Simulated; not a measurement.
## GeH₂Cl: geometry relaxation

- system: GeH₂Cl, multiplicity 2
- method: wB97X-V/def2-SVP, UKS

Figures and captions count atoms from 1; the log counts them from 0 in places.

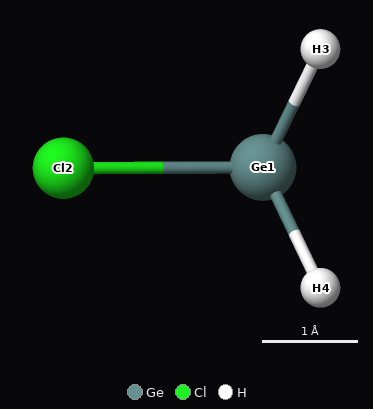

**Figure 1.** The starting structure (ball-and-stick view, seen on its broad side; atoms are numbered from 1 in the order of the input). Sticks mark near contacts. Bond lengths as drawn: Cl–Ge 2.17 Å and Ge–H 1.54 Å.

Input file
```yaml
crystal:
  periodic: [false, false, false]
  atoms:
    - {symbol: Ge, position_ang: [0.738300, -0.882000, 0.118400]}
    - {symbol: Cl, position_ang: [1.963100, -0.183700, 1.766200]}
    - {symbol: H, position_ang: [1.703100, -1.135200, -1.051200]}
    - {symbol: H, position_ang: [0.124600, -2.213900, 0.579200]}
basis:
  gaussian:
    orbitals: def2-SVP
magnetization:
  spin_polarized: true
  initial_magnetization: 1
hamiltonian:
  xc: {name: wB97X-V}
relax: {}
```

Launched with:
```bash
dft run input.yaml --threads 1 --pin off --max-ram 3480MiB --events-out events.jsonl --progress --plain --runs-dir runs
```

Log
```
The last accepted step is kept in runs//last_step.txt (removed where the run ends without a failure and the disk answers)
Functional definition: wB97X-V
  name "wB97X-V"
  parameter omega = 0.3/bohr
  parameter cx = 0.167
  parameter cx1 = 0.603
  parameter cx2 = 1.194
  parameter css0 = 0.556
  parameter css1 = -0.257
  parameter cos0 = 1.219
  parameter cos1 = -1.850
  parameter b = 6.0
  parameter c = 0.01
  exchange = spin_sum(e_x_unif_sr(omega)*poly(b97_u_x, 1 - cx, cx1, cx2)) + cx*exact_x_sr(omega) + exact_x_lr(omega)
  correlation = spin_sum(e_c_pw_same_spin*poly(b97_u_same, css0, css1))
      + integral(e_c_pw_opposite_spin*poly(b97_u_opposite, cos0, cos1)) + vv10(b, c)
622 factors; integrals over basis functions are off by at most 1.9e-4 eV
175 factors; integrals over basis functions are off by at most 7.0e-7 eV
mean field evaluation 1: about -69054.3756 eV, gradient 1.2e1 eV
mean field evaluation 2: about -69054.7256 eV, gradient 1.0e1 eV
mean field evaluation 4: about -69055.0276 eV, gradient 4.7e-1 eV
mean field evaluation 8: about -69055.0364 eV, gradient 1.9e-2 eV
mean field evaluation 16: about -69055.0364 eV, gradient 1.6e-5 eV
mean field -69055.03642531 eV, -2537.7257814454 hartree, gradient 1.6e-5 eV, S^2 0.751898; 0 other end points of the search recorded, 0 dependent functions left out
the calculation of the forces begins
reference -69055.03642456 eV, -2537.7257814179 hartree; 26, 25 occupied and 34, 35 virtual orbitals, 622 factors
relax step   1: F+E_penalty+E_count = -69055.03642531 eV  Δ(F+E_penalty+E_count) = +0.000e0 eV  max|allowed force component| = 1.756e-1 eV/Å  Δτ_max = 0.0000 Å  (29 SCF iters, accepted)
these checks for a lower state are left out or cut short: starts, cluster_reference, orbital_swaps, neighbouring_geometries, increment
622 factors; integrals over basis functions are off by at most 1.9e-4 eV
175 factors; integrals over basis functions are off by at most 7.1e-7 eV
mean field -69055.04156814 eV, -2537.7259704408 hartree, gradient 3.2e-5 eV, S^2 0.751769; 0 other end points of the search recorded, 0 dependent functions left out
the calculation of the forces begins
reference -69055.04156741 eV, -2537.7259704140 hartree; 26, 25 occupied and 34, 35 virtual orbitals, 622 factors
relax step   2: F+E_penalty+E_count = -69055.04156814 eV  Δ(F+E_penalty+E_count) = -5.143e-3 eV  max|allowed force component| = 7.273e-2 eV/Å  Δτ_max = 0.0425 Å  (31 SCF iters, accepted)
these checks for a lower state are left out or cut short: starts, cluster_reference, orbital_swaps, neighbouring_geometries, increment
622 factors; integrals over basis functions are off by at most 1.9e-4 eV
175 factors; integrals over basis functions are off by at most 7.1e-7 eV
mean field -69055.04347581 eV, -2537.7260405464 hartree, gradient 2.0e-5 eV, S^2 0.751814; 0 other end points of the search recorded, 0 dependent functions left out
the calculation of the forces begins
reference -69055.04347508 eV, -2537.7260405194 hartree; 26, 25 occupied and 34, 35 virtual orbitals, 622 factors
relax step   3: F+E_penalty+E_count = -69055.04347581 eV  Δ(F+E_penalty+E_count) = -1.908e-3 eV  max|allowed force component| = 4.828e-3 eV/Å  Δτ_max = 0.0153 Å  (31 SCF iters, accepted)
622 factors; integrals over basis functions are off by at most 1.9e-4 eV
175 factors; integrals over basis functions are off by at most 7.1e-7 eV
mean field evaluation 32: about -69055.0346 eV, gradient 4.7e-1 eV
```

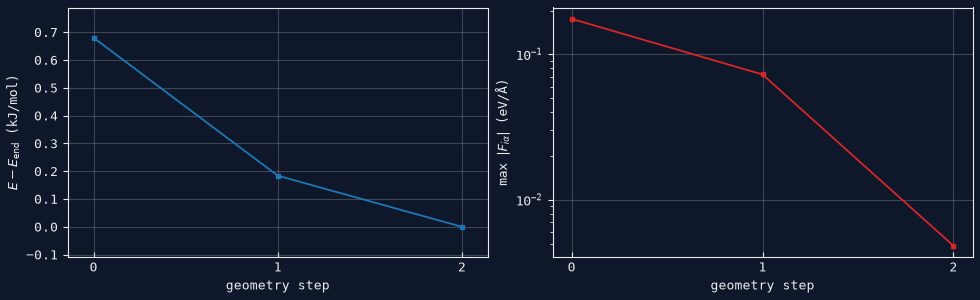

**Figure 2.** Progress of the relaxation, step by step (the first geometry is step 0 here and step 1 in the log).

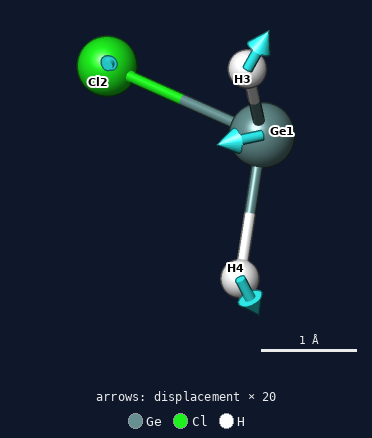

**Figure 3.** The starting structure with the displacements as teal arrows, magnified 20 times (ball-and-stick view, seen at a tilt). The two geometries are laid on each other by the best rigid fit. The largest move after the best rigid fit is that of Ge1, 0.027 Å. Largest moves by element: Ge 0.027 Å, H 0.025 Å, Cl 0.009 Å. Among the contacts that change: Ge1–H3 1.537 → 1.544 Å, Ge1–Cl2 2.169 → 2.163 Å. Among the angles that change: H3–Ge1–H4 109.6° → 111.9°. The energy falls by 0.68 kJ/mol in 2 geometry steps. The largest force component goes from 0.18 to 0.0048 eV/Å. (Atoms are counted from 1 in the order of the input.)

```
mean field -69055.04347581 eV, -2537.7260405464 hartree, gradient 2.0e-5 eV, S^2 0.751814; 1 other end points of the search recorded, 0 dependent functions left out
the calculation of the forces begins
reference -69055.04347508 eV, -2537.7260405194 hartree; 26, 25 occupied and 34, 35 virtual orbitals, 622 factors
Total energy: -69055.04347508 eV, -2537.7260405194 hartree
Atom 0 at     0.757547    -0.899993     0.125128 Å, force     0.001940     0.004450     0.004828 eV/Å
Atom 1 at     1.961015    -0.175503     1.769611 Å, force    -0.001757    -0.000448    -0.001997 eV/Å
Atom 2 at     1.708924    -1.120459    -1.071153 Å, force    -0.000033    -0.001962    -0.001476 eV/Å
Atom 3 at     0.101614    -2.218846     0.589014 Å, force    -0.000150    -0.002040    -0.001355 eV/Å
Dipole moment:    -0.211926    -0.136541    -0.295515 e Å
```

Trajectory as extended XYZ (Å, eV, eV/Å), 3 frames, from step=1 to step=3
```
4
Properties=species:S:1:pos:R:3:forces:R:3 step=1 energy=-69055.03642
Ge    0.7383   -0.8820    0.1184    0.1756  -0.0124   0.1618
Cl    1.9631   -0.1837    1.7662   -0.0724   0.0276  -0.0518
H     1.7031   -1.1352   -1.0512    0.0554   0.0654  -0.1655
H     0.1246   -2.2139    0.5792   -0.1585  -0.0807   0.0555
4
Properties=species:S:1:pos:R:3:forces:R:3 step=2 energy=-69055.04157
Ge    0.7682   -0.9104    0.1286   -0.0581   0.0699  -0.0100
Cl    1.9619   -0.1681    1.7754   -0.0127  -0.0507  -0.0458
H     1.7088   -1.1150   -1.0816   -0.0019  -0.0351   0.0665
H     0.0901   -2.2212    0.5903    0.0727   0.0159  -0.0106
4
Properties=species:S:1:pos:R:3:forces:R:3 step=3 energy=-69055.04348
Ge    0.7575   -0.9000    0.1251    0.0019   0.0044   0.0048
Cl    1.9610   -0.1755    1.7696   -0.0018  -0.0004  -0.0020
H     1.7089   -1.1205   -1.0712    0.0000  -0.0020  -0.0015
H     0.1016   -2.2188    0.5890   -0.0001  -0.0020  -0.0014
```

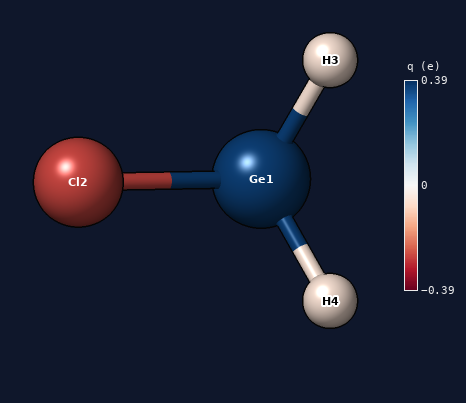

**Figure 4.** Mulliken charges, as the colour of each atom (ball-and-stick view, seen at a tilt; atoms are numbered from 1 in the order of the input). By element: Ge +0.37, Cl −0.26 and H −0.05 e.

Results in brief

| quantity | value |
| --- | --- |
| outcome | converged |
| total energy | −2537.726041 hartree |
| basis functions | 60 |
| largest force | 0.007 eV/Å |
| ⟨S²⟩ | 0.752 |
| SCF solution under orbital rotations | stable |
| dipole moment | 1.87 D |
| hardware | 1 thread of Arm Neoverse V2, 24 GiB of memory available, shared host |
| wall time | 31 s |
| peak memory | 0.23 GiB |
